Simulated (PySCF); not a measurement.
# C₄H₁₀Si: core binding energies at several levels of theory, part 3 of 4

PySCF 2.14.0. Atoms count from 0. The steps go on from the part before.

## (7) X-ray photoelectron lines: HF, X2C

What the job is given:

```
{"job": {"kind": "xps", "xc": "HF"}, "charge": 0, "multiplicity": 1}
C      2.358616    -1.062576    -0.424704
C      2.071937     0.239193    -0.542970
Si     0.342829     0.952832    -0.434476
C     -0.927406    -0.380995    -0.030689
C     -2.360512     0.133414     0.071987
H      3.385236    -1.442959    -0.485927
H      1.580507    -1.816618    -0.260099
H      2.909540     0.932146    -0.702298
H      0.319779     2.019718     0.619362
H     -0.013368     1.622257    -1.728812
H     -0.854599    -1.162416    -0.807545
H     -0.619510    -0.861772     0.914208
H     -3.068252    -0.675972     0.311371
H     -2.695101     0.591796    -0.872365
H     -2.461339     0.898876     0.857781
```

With the program's defaults for keys left out, this is: delta-SCF UKS HF, pcX-2 on the ionised atom, pcseg-1 elsewhere, spin-free X2C.

Log:

```text
ground state, core basis on atom 0 (C), 155 functions
  cycle   1  E = -446.71989277  |g| = 3.56e-01
  cycle   2  E = -446.77112924  |g| = 1.00e-01
  cycle   3  E = -446.77527067  |g| = 3.27e-02
  cycle   4  E = -446.77561433  |g| = 5.21e-03
  cycle   5  E = -446.77562819  |g| = 1.49e-03
  cycle   6  E = -446.77562953  |g| = 5.70e-04
  cycle   7  E = -446.77562967  |g| = 1.42e-04
  E(ground) = -446.77562967 Eh
hole in C 1s of atom 0
  cycle   1  E = -435.52869920  |g| = 1.49e+00
  cycle   2  E = -435.84872924  |g| = 8.69e-01
  cycle   3  E = -436.09789038  |g| = 1.23e-01
  cycle   4  E = -436.10598876  |g| = 3.79e-02
  cycle   5  E = -436.10733491  |g| = 2.23e-02
  cycle   6  E = -436.10879638  |g| = 1.48e-02
  cycle   7  E = -436.10981437  |g| = 1.13e-02
  cycle   8  E = -436.11060371  |g| = 7.88e-03
  cycle   9  E = -436.11113488  |g| = 3.32e-03
  cycle  10  E = -436.11120559  |g| = 9.62e-04
  cycle  11  E = -436.11120846  |g| = 3.76e-04
  E(ion) = -436.11120846 Eh   <S^2> = 0.9350   hole on atom = 1.000   binding energy = 290.194 eV
ground state, core basis on atom 1 (C), 155 functions
  cycle   1  E = -446.77739358  |g| = 2.64e-02
  cycle   2  E = -446.77746224  |g| = 5.01e-03
  cycle   3  E = -446.77746758  |g| = 2.96e-03
  cycle   4  E = -446.77746966  |g| = 3.13e-04
  E(ground) = -446.77746966 Eh
hole in C 1s of atom 1
  cycle   1  E = -435.55042666  |g| = 1.49e+00
  cycle   2  E = -435.85280022  |g| = 8.93e-01
  cycle   3  E = -436.11993292  |g| = 1.31e-01
  cycle   4  E = -436.12831900  |g| = 3.58e-02
  cycle   5  E = -436.12951929  |g| = 2.13e-02
  cycle   6  E = -436.13091712  |g| = 1.56e-02
  cycle   7  E = -436.13225796  |g| = 1.24e-02
  cycle   8  E = -436.13346794  |g| = 8.51e-03
  cycle   9  E = -436.13411731  |g| = 3.72e-03
  cycle  10  E = -436.13419475  |g| = 1.08e-03
  cycle  11  E = -436.13419896  |g| = 3.13e-04
  E(ion) = -436.13419896 Eh   <S^2> = 0.9759   hole on atom = 1.000   binding energy = 289.618 eV
ground state, core basis on atom 2 (Si), 166 functions
  cycle   1  E = -446.84385236  |g| = 7.31e-02
  cycle   2  E = -446.84406887  |g| = 8.10e-03
  cycle   3  E = -446.84408306  |g| = 3.04e-03
  cycle   4  E = -446.84408575  |g| = 8.51e-04
  cycle   5  E = -446.84408610  |g| = 2.61e-04
  E(ground) = -446.84408610 Eh
hole in Si 1s of atom 2
  cycle   1  E = -377.91685392  |g| = 4.32e+00
  cycle   2  E = -378.85922458  |g| = 1.02e+00
  cycle   3  E = -378.96808816  |g| = 1.00e-01
  cycle   4  E = -378.97167414  |g| = 3.05e-02
  cycle   5  E = -378.97216632  |g| = 7.19e-03
  cycle   6  E = -378.97222350  |g| = 3.57e-03
  cycle   7  E = -378.97224238  |g| = 1.76e-03
  cycle   8  E = -378.97225082  |g| = 9.83e-04
  cycle   9  E = -378.97225421  |g| = 6.21e-04
  cycle  10  E = -378.97225605  |g| = 4.94e-04
  E(ion) = -378.97225605 Eh   <S^2> = 0.7550   hole on atom = 1.000   binding energy = 1846.887 eV
hole in Si 2p of atom 2
  cycle   1  E = -442.62829724  |g| = 1.21e+00
  cycle   2  E = -442.91402337  |g| = 4.14e-01
  cycle   3  E = -442.95143189  |g| = 4.28e-02
  cycle   4  E = -442.95243932  |g| = 2.05e-02
  cycle   5  E = -442.95272729  |g| = 6.92e-03
  cycle   6  E = -442.95280847  |g| = 3.90e-03
  cycle   7  E = -442.95284045  |g| = 1.83e-03
  cycle   8  E = -442.95285000  |g| = 9.13e-04
  cycle   9  E = -442.95285278  |g| = 6.18e-04
  cycle  10  E = -442.95285448  |g| = 5.45e-04
  cycle  11  E = -442.95285624  |g| = 5.21e-04
  cycle  12  E = -442.95286007  |g| = 4.82e-04
  E(ion) = -442.95286007 Eh   <S^2> = 0.7610   hole on atom = 1.002   binding energy = 105.886 eV
  2p3/2 = 105.691 eV   2p1/2 = 106.285 eV
ground state, core basis on atom 3 (C), 155 functions
  cycle   1  E = -446.77675957  |g| = 2.83e-02
  cycle   2  E = -446.77687293  |g| = 4.67e-03
  cycle   3  E = -446.77688003  |g| = 1.85e-03
  cycle   4  E = -446.77688115  |g| = 4.28e-04
  E(ground) = -446.77688115 Eh
hole in C 1s of atom 3
  cycle   1  E = -435.55814082  |g| = 1.50e+00
  cycle   2  E = -435.90688341  |g| = 7.96e-01
  cycle   3  E = -436.11835878  |g| = 1.06e-01
  cycle   4  E = -436.12320896  |g| = 2.12e-02
  cycle   5  E = -436.12378595  |g| = 1.37e-02
  cycle   6  E = -436.12411350  |g| = 7.56e-03
  cycle   7  E = -436.12424674  |g| = 2.45e-03
  cycle   8  E = -436.12425965  |g| = 8.62e-04
  cycle   9  E = -436.12426070  |g| = 3.24e-04
  E(ion) = -436.12426070 Eh   <S^2> = 0.7859   hole on atom = 1.000   binding energy = 289.873 eV
ground state, core basis on atom 4 (C), 155 functions
  cycle   1  E = -446.77465345  |g| = 2.37e-02
  cycle   2  E = -446.77470166  |g| = 4.43e-03
  cycle   3  E = -446.77470595  |g| = 1.72e-03
  cycle   4  E = -446.77470676  |g| = 2.14e-04
  E(ground) = -446.77470676 Eh
hole in C 1s of atom 4
  cycle   1  E = -435.54685032  |g| = 1.49e+00
  cycle   2  E = -435.90917847  |g| = 7.48e-01
  cycle   3  E = -436.09179385  |g| = 1.01e-01
  cycle   4  E = -436.09615170  |g| = 2.13e-02
  cycle   5  E = -436.09676313  |g| = 1.39e-02
  cycle   6  E = -436.09714985  |g| = 7.19e-03
  cycle   7  E = -436.09727104  |g| = 2.37e-03
  cycle   8  E = -436.09728276  |g| = 8.57e-04
  cycle   9  E = -436.09728365  |g| = 2.74e-04
  E(ion) = -436.09728365 Eh   <S^2> = 0.7871   hole on atom = 1.000   binding energy = 290.547 eV
```

It took 30 s on 1 thread of Arm Neoverse V1, shared host; peak memory 0.64 GiB.

The holes in one table. −ε is the ground-state orbital energy:

```tsv
hole	stands for	environment	ΔSCF (eV; 2p as the shell's mean)	−ε (eV)	⟨S²⟩
C1s on C0	C0	terminal =CH2 carbon	290.19 (doubtful)	306.0	0.935
C1s on C1	C1	alkene CH	289.62 (doubtful)	305.5	0.976
Si1s on Si2	Si2	silicon bonded to 2 C, 2 H	1846.89	1875.6	0.755
Si2p on Si2	Si2	silicon bonded to 2 C, 2 H	105.89	114.7	0.761
C1s on C3	C3	sp3 CH2 bonded to Si	289.87	305.3	0.786
C1s on C4	C4	methyl carbon	290.55	305.5	0.787
```

Doubtful: the ion did not converge, its hole moved, or its ⟨S²⟩ is well above 0.75.

With the spin-orbit splitting: Si2 2p3/2 105.69, 2p1/2 106.29 eV. The table gives each 2p level as the mean over the whole 2p shell (two parts 2p3/2, one part 2p1/2), which differs a little from the single hole in the log.

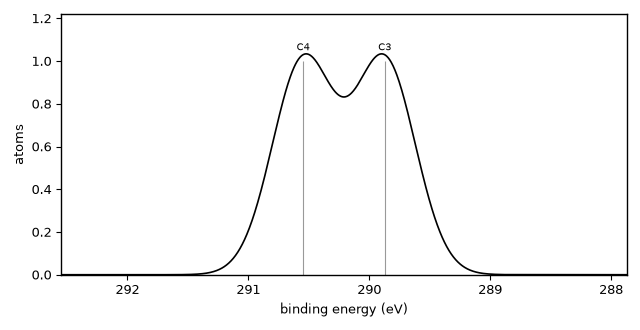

The C1s photoelectron lines, weighted by the number of atoms. Only 2 of the 4 C atoms are covered by sound results. Lines are broadened to a width of 0.60 eV (Gaussian).

## (8) X-ray photoelectron lines: SCAN, X2C

Settings changed since step 7:

```diff
@@ -1,2 +1,2 @@
-{"job": {"kind": "xps", "xc": "HF"}, "charge": 0, "multiplicity": 1}
+{"job": {"kind": "xps", "basis": "pcX-1"}, "charge": 0, "multiplicity": 1}
 C      2.358616    -1.062576    -0.424704
```

With the program's defaults for keys left out, this is: delta-SCF UKS SCAN, pcX-1 on the ionised atom, pcseg-1 elsewhere, spin-free X2C.

Log:

```text
ground state, core basis on atom 0 (C), 134 functions
  cycle   1  E = -448.30893941  |g| = 5.25e-01
  cycle   2  E = -448.24742439  |g| = 6.93e-01
  cycle   3  E = -448.38602329  |g| = 4.70e-02
  cycle   4  E = -448.38639745  |g| = 3.47e-02
  cycle   5  E = -448.38667017  |g| = 1.25e-02
  cycle   6  E = -448.38671050  |g| = 4.95e-03
  cycle   7  E = -448.38671762  |g| = 6.86e-04
  cycle   8  E = -448.38671788  |g| = 2.22e-04
  E(ground) = -448.42670889 Eh
hole in C 1s of atom 0
  cycle   1  E = -437.13645087  |g| = 1.50e+00
  cycle   2  E = -435.29862201  |g| = 2.05e+00
  cycle   3  E = -437.40313950  |g| = 6.96e-01
  cycle   4  E = -437.62311704  |g| = 4.25e-01
  cycle   5  E = -437.70174743  |g| = 1.58e-01
  cycle   6  E = -437.71282615  |g| = 4.45e-02
  cycle   7  E = -437.71394892  |g| = 1.17e-02
  cycle   8  E = -437.71404675  |g| = 4.32e-03
  cycle   9  E = -437.71406613  |g| = 2.36e-03
  cycle  10  E = -437.71407462  |g| = 1.12e-03
  cycle  11  E = -437.71407645  |g| = 6.93e-04
  cycle  12  E = -437.71407732  |g| = 2.43e-04
  E(ion) = -437.75335081 Eh   <S^2> = 0.7899   hole on atom = 1.000   binding energy = 290.437 eV
ground state, core basis on atom 1 (C), 134 functions
  cycle   1  E = -448.38541644  |g| = 6.03e-02
  cycle   2  E = -448.38187268  |g| = 1.28e-01
  cycle   3  E = -448.38630492  |g| = 6.06e-03
  cycle   4  E = -448.38631505  |g| = 3.01e-03
  cycle   5  E = -448.38631779  |g| = 1.00e-03
  cycle   6  E = -448.38631903  |g| = 2.01e-04
  E(ground) = -448.42656274 Eh
hole in C 1s of atom 1
  cycle   1  E = -437.14773768  |g| = 1.51e+00
  cycle   2  E = -434.87449713  |g| = 2.16e+00
  cycle   3  E = -437.41002308  |g| = 6.97e-01
  cycle   4  E = -437.65264731  |g| = 3.89e-01
  cycle   5  E = -437.71292382  |g| = 1.67e-01
  cycle   6  E = -437.72541857  |g| = 5.48e-02
  cycle   7  E = -437.72716130  |g| = 1.17e-02
  cycle   8  E = -437.72728755  |g| = 5.19e-03
  cycle   9  E = -437.72732696  |g| = 3.63e-03
  cycle  10  E = -437.72735365  |g| = 2.07e-03
  cycle  11  E = -437.72736780  |g| = 1.18e-03
  cycle  12  E = -437.72737384  |g| = 6.08e-04
  cycle  13  E = -437.72737480  |g| = 2.58e-04
  E(ion) = -437.76648749 Eh   <S^2> = 0.8067   hole on atom = 1.000   binding energy = 290.075 eV
ground state, core basis on atom 2 (Si), 146 functions
  cycle   1  E = -448.48368543  |g| = 1.84e-01
  cycle   2  E = -448.48258354  |g| = 7.86e-02
  cycle   3  E = -448.48062289  |g| = 1.12e-01
  cycle   4  E = -448.48414616  |g| = 1.11e-02
  cycle   5  E = -448.48417599  |g| = 3.77e-03
  cycle   6  E = -448.48417746  |g| = 2.20e-04
  E(ground) = -448.48218953 Eh
hole in Si 1s of atom 2
  cycle   1  E = -379.57300057  |g| = 4.35e+00
  cycle   2  E = -379.71534570  |g| = 2.09e+00
  cycle   3  E = -380.21910454  |g| = 8.13e-01
  cycle   4  E = -380.51525548  |g| = 4.39e-01
  cycle   5  E = -380.61662693  |g| = 1.69e-01
  cycle   6  E = -380.63291468  |g| = 3.30e-02
  cycle   7  E = -380.63337897  |g| = 1.45e-02
  cycle   8  E = -380.63350092  |g| = 4.12e-03
  cycle   9  E = -380.63351064  |g| = 1.14e-03
  cycle  10  E = -380.63351042  |g| = 4.25e-04
  E(ion) = -380.63967938 Eh   <S^2> = 0.7523   hole on atom = 1.000   binding energy = 1846.089 eV
hole in Si 2p of atom 2
  cycle   1  E = -444.22872877  |g| = 1.23e+00
  cycle   2  E = -444.08144790  |g| = 1.10e+00
  cycle   3  E = -444.47351625  |g| = 3.58e-01
  cycle   4  E = -444.53628515  |g| = 1.80e-01
  cycle   5  E = -444.55282584  |g| = 5.44e-02
  cycle   6  E = -444.55448035  |g| = 1.50e-02
  cycle   7  E = -444.55460592  |g| = 4.04e-03
  cycle   8  E = -444.55461428  |g| = 1.14e-03
  cycle   9  E = -444.55461561  |g| = 5.52e-04
  cycle  10  E = -444.55461566  |g| = 2.54e-04
  E(ion) = -444.56371489 Eh   <S^2> = 0.7520   hole on atom = 1.002   binding energy = 106.627 eV
  2p3/2 = 106.416 eV   2p1/2 = 107.036 eV
ground state, core basis on atom 3 (C), 134 functions
  cycle   1  E = -448.38554827  |g| = 4.48e-02
  cycle   2  E = -448.38532262  |g| = 5.12e-02
  cycle   3  E = -448.38601158  |g| = 1.24e-02
  cycle   4  E = -448.38604437  |g| = 5.79e-03
  cycle   5  E = -448.38605336  |g| = 1.87e-03
  cycle   6  E = -448.38605277  |g| = 2.00e-04
  E(ground) = -448.42609357 Eh
hole in C 1s of atom 3
  cycle   1  E = -437.15269904  |g| = 1.51e+00
  cycle   2  E = -436.47922753  |g| = 1.80e+00
  cycle   3  E = -437.67736041  |g| = 3.34e-01
  cycle   4  E = -437.71861184  |g| = 1.01e-01
  cycle   5  E = -437.72088102  |g| = 7.76e-02
  cycle   6  E = -437.72412389  |g| = 1.62e-02
  cycle   7  E = -437.72427421  |g| = 4.36e-03
  cycle   8  E = -437.72428955  |g| = 1.44e-03
  cycle   9  E = -437.72429204  |g| = 7.56e-04
  cycle  10  E = -437.72429188  |g| = 3.37e-04
  E(ion) = -437.76342272 Eh   <S^2> = 0.7681   hole on atom = 1.000   binding energy = 290.146 eV
ground state, core basis on atom 4 (C), 134 functions
  cycle   1  E = -448.38593092  |g| = 4.36e-02
  cycle   2  E = -448.38558351  |g| = 5.56e-02
  cycle   3  E = -448.38635660  |g| = 3.14e-03
  cycle   4  E = -448.38635991  |g| = 2.80e-03
  cycle   5  E = -448.38636013  |g| = 8.99e-04
  cycle   6  E = -448.38636134  |g| = 2.02e-04
  E(ground) = -448.42608850 Eh
hole in C 1s of atom 4
  cycle   1  E = -437.14960761  |g| = 1.50e+00
  cycle   2  E = -436.60565708  |g| = 1.71e+00
  cycle   3  E = -437.66454794  |g| = 3.15e-01
  cycle   4  E = -437.69827675  |g| = 1.06e-01
  cycle   5  E = -437.70172117  |g| = 7.43e-02
  cycle   6  E = -437.70467142  |g| = 1.72e-02
  cycle   7  E = -437.70484715  |g| = 4.30e-03
  cycle   8  E = -437.70486206  |g| = 1.67e-03
  cycle   9  E = -437.70486458  |g| = 7.22e-04
  cycle  10  E = -437.70486512  |g| = 3.32e-04
  E(ion) = -437.74374787 Eh   <S^2> = 0.7679   hole on atom = 1.000   binding energy = 290.681 eV
```

It took 39 s on 1 thread of Arm Neoverse V1, shared host; peak memory 0.64 GiB.

The holes in one table. −ε is the ground-state orbital energy:

```tsv
hole	stands for	environment	ΔSCF (eV; 2p as the shell's mean)	−ε (eV)	⟨S²⟩
C1s on C0	C0	terminal =CH2 carbon	290.44	273.8	0.790
C1s on C1	C1	alkene CH	290.08	273.4	0.807
Si1s on Si2	Si2	silicon bonded to 2 C, 2 H	1846.09	1793.0	0.752
Si2p on Si2	Si2	silicon bonded to 2 C, 2 H	106.62	95.9	0.752
C1s on C3	C3	sp3 CH2 bonded to Si	290.15	273.3	0.768
C1s on C4	C4	methyl carbon	290.68	273.4	0.768
```

With the spin-orbit splitting: Si2 2p3/2 106.42, 2p1/2 107.04 eV. The table gives each 2p level as the mean over the whole 2p shell (two parts 2p3/2, one part 2p1/2), which differs a little from the single hole in the log.

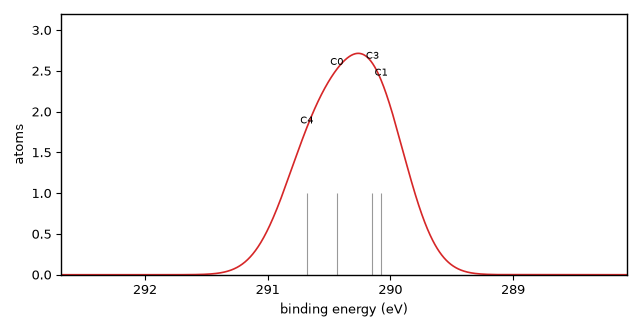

The C1s photoelectron lines, weighted by the number of atoms. Lines are broadened to a width of 0.60 eV (Gaussian).

[end of part 3 of 4]
